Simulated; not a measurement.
The calculation's input:

```
basis:
  gaussian: {orbitals: def2-TZVPD}
crystal:
  periodic: [false, false, false]
  atoms:
    - symbol: C
      position_ang: [-3.249836, -0.456687, 0.882004]
    - symbol: C
      position_ang: [-2.560183, 0.484559, 1.241948]
    - symbol: Se
      position_ang: [0.299014, 2.362870, 1.386887]
    - symbol: Si
      position_ang: [-1.699106, 1.950892, 1.885253]
    - symbol: H
      position_ang: [-3.840333, -1.294406, 0.552587]
magnetization: {spin_polarized: true, initial_magnetization: 1}
output: {forces: true, orbitals: {seedname: orbitals}}
hamiltonian: {xc: pbe0}
```

Run with:

```sh
dft run input.yaml --threads 1 --pin off --max-ram 2610MiB --events-out events.jsonl --progress --plain --runs-dir runs
```

Geometry: PBE0-D3(BJ)/def2-SVP.

The calculation used isolated molecule in a Gaussian basis; Kohn-Sham density functional theory, functional PBE0.

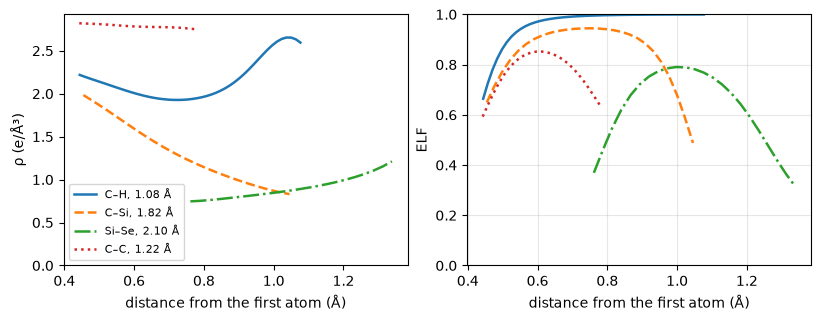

C2HSeSi (SMILES C#C[Si]=[Se]) (doublet). Electron density and electron localisation function along straight lines between neighbouring atoms. The curves leave out the atomic cores.

Compare the contacts.

C–H (1.08 Å): ρ is about 2.1 e/Å³ halfway; the ELF climbs to about 1 towards the hydrogen, as it does in any bond to H (an ordinary covalent bond to hydrogen).
C–Si (1.82 Å): the density is about 0.98 e/Å³ at the midpoint; the ELF peaks at about 0.95 between the atoms: a shared electron pair.
Si–Se (2.10 Å): ρ at the midpoint is about 0.87 e/Å³; the ELF peaks at about 0.80 between the atoms (localised, covalent bonding).
C–C (1.22 Å): the density is about 2.8 e/Å³ at the midpoint; the ELF peaks at about 0.85 between the atoms: a short, multiple covalent bond.

The run behind this (5 atoms in its input) took 23 s of wall time on one thread of Arm Neoverse V1. The host was shared with other jobs. The program was a development build.
